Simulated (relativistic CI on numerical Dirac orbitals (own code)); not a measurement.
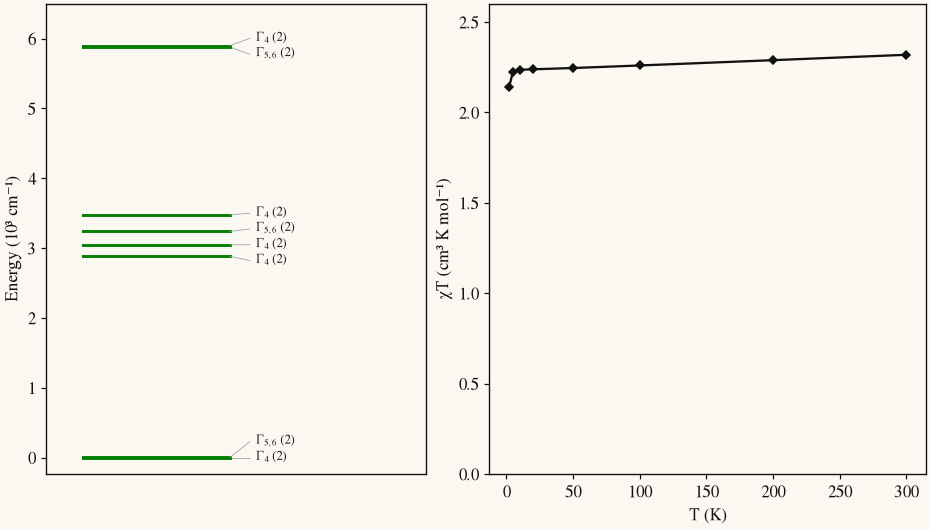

Co²⁺ (3d⁷) in a field of D3d symmetry with 10Dq = 16,700, Dσ = −550, Dτ = −260 cm⁻¹. Labels give the double-group representation and, in brackets, the degeneracy; the lowest 8 of 60 levels are drawn. Method of calculation: relativistic CI on Dirac orbitals, KLI exchange-only orbitals, Breit term, model QED, valence Slater integrals scaled by 0.85. One open-shell configuration in a parametric field without covalency; powder susceptibility by Van Vleck's formula.

What are the ground level, its g values and the first gap?

The free ion's lowest level is ⁴F₉/₂. The ground level is Γ₄, a Kramers doublet, with total spin S = 1.50 (from expectation values); its principal g values, for an effective spin of 1/2, are 2.10, 4.45 and 4.45. The next level lies at 2.0 cm⁻¹ (Γ₅,₆). The field lowers the ground state by 12,300 cm⁻¹ against the free ion. χT is 2.14 cm³ K mol⁻¹ at 2 K, 2.25 at 50 K and 2.32 at 300 K, an effective moment of 4.31 μB at room temperature.

Known limits: the configuration is the one typed, which at low charge need not be the free ion's ground configuration.
